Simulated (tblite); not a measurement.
**Frequency calculation of C3H9GaO3**

- system: C3H9GaO3, SMILES C[O][Ga]([O]C)[O]C
- method: GFN2-xTB harmonic vibrations, gas phase (tblite 0.8.0)

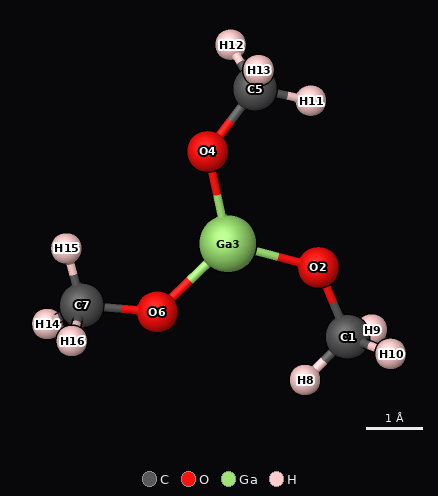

Figure 1. The structure (ball-and-stick view, seen at a tilt; atoms are numbered from 1 in the order of the input). Sticks mark near contacts.

Input file
```
{"job": {"kind": "ir", "xc": "GFN2-xTB", "basis": "xTB"}, "charge": 0, "multiplicity": 1}
C     -0.779527     2.780618     0.091727
O      0.174902     1.741561     0.227284
Ga    -0.005067    -0.001493     0.000481
O      1.384968    -1.067369     0.233417
C      2.721212    -0.747519     0.581983
O     -1.573178    -0.679787    -0.449407
C     -1.943061    -2.028550    -0.680540
H     -1.779112     2.401916    -0.131855
H     -0.813209     3.337948     1.031221
H     -0.461423     3.444348    -0.716235
H      2.856704     0.317768     0.780776
H      2.985193    -1.312785     1.479400
H      3.376821    -1.041004    -0.241651
H     -2.773228    -2.274873    -0.013843
H     -1.121609    -2.723933    -0.495590
H     -2.265583    -2.128959    -1.719990
```

The first line tells a small driver script what to run in tblite; the rest is the geometry in Å.

Hardware: 1 CPU thread, shared host.

Launch command:
```bash
OMP_NUM_THREADS=1 python <driver script> task.json out
```

The program's output
```
mode    cm-1     km/mol
  1      62.1      1.58
  2      62.9      1.61
  3      68.2      5.13
  4      77.0      0.28
  5      78.4      0.20
  6      79.4      0.70
  7     127.3      0.00
  8     127.6      0.00
  9     161.7     54.63
 10     167.2      0.00
 11     270.5     27.67
 12     270.9     27.31
 13     386.5      0.00
 14     468.4     70.18
 15     469.1     70.57
 16    1035.4    135.80
 17    1035.8    135.28
 18    1040.4      0.70
 19    1122.0      2.14
 20    1122.1      1.50
 21    1123.3      9.12
 22    1123.5      9.79
 23    1124.5      0.22
 24    1125.1      0.49
 25    1397.8      0.01
 26    1399.7      1.59
 27    1399.8      1.63
 28    1463.0     13.71
 29    1463.1     13.48
 30    1464.5      1.34
 31    1466.5     16.25
 32    1467.0      2.16
 33    1467.2      0.45
 34    2943.8      1.76
 35    2944.8     28.72
 36    2945.1     30.28
 37    2949.1      1.61
 38    2949.2      2.19
 39    2949.9     86.13
 40    2952.3      1.91
 41    2953.9     32.18
 42    2954.1     31.78
ZPE 312.587  H(298)-E 347.115  G(298)-E 215.505 kJ/mol  S 441.42 J/(mol K)
```

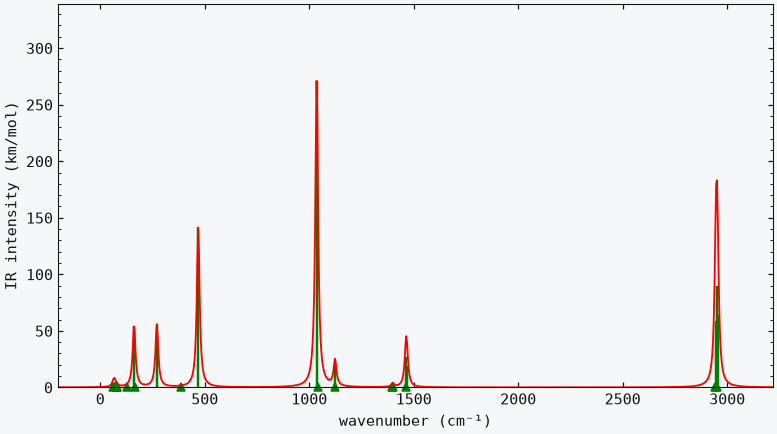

Figure 2. Harmonic infrared spectrum, unscaled: sticks (degenerate modes added up, dark ones marked on the axis) with a Lorentzian envelope of 16 cm⁻¹ full width, scaled to the tallest stick. 42 modes from 62 to 2954 cm⁻¹, none imaginary. The strongest line is at 1036 cm⁻¹ (271 km/mol).

Key numbers

- outcome: converged
- total energy: −665.4925 eV
- zero-point energy: 74.7100 kcal/mol
- peak memory: 0.19 GiB

Cost: the GFN2-xTB harmonic vibrations run behind this (16 atoms in its input) needed 0.35 s of wall time on one thread of AMD EPYC 9R45. The machine was shared with other jobs, which can slow a run.
